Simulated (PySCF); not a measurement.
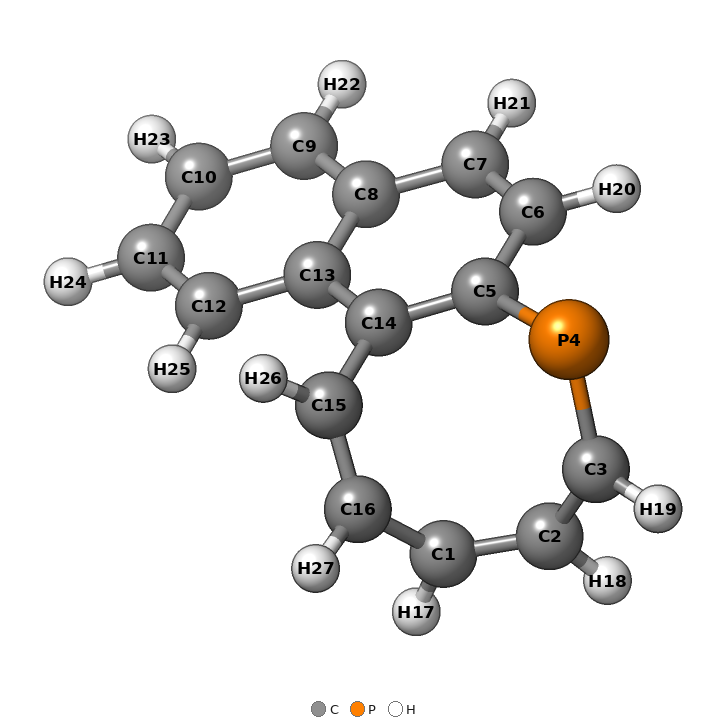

Computed geometry: GFN2-xTB optimisation. No frequency run is at hand to confirm it as a minimum. Level of theory: delta-SCF UKS SCAN, pcX-2 on the ionised atom, pcseg-1 elsewhere, spin-free X2C (atomic blocks) (PySCF 2.14.0).

Give the core-electron binding energies (to vacuum; p and d levels without spin–orbit splitting) of P4 1s, P4 2p, C7 1s.

```csv
atom,level,binding energy (eV)
P4,1s,2149.0
P4,2p,135.8
C7,1s,289.7
```

The geometry is semi-empirical. Around P such bond lengths and angles can be off by a tenth of an ångström or more and by several degrees, and values that hang on the shape move with them.

Cost: the PySCF run behind this (27 atoms in its input) needed 4.3 min of wall time on one thread of Arm Neoverse N1, with a peak memory of 0.66 GiB. The host was shared with other jobs, which can slow a run.
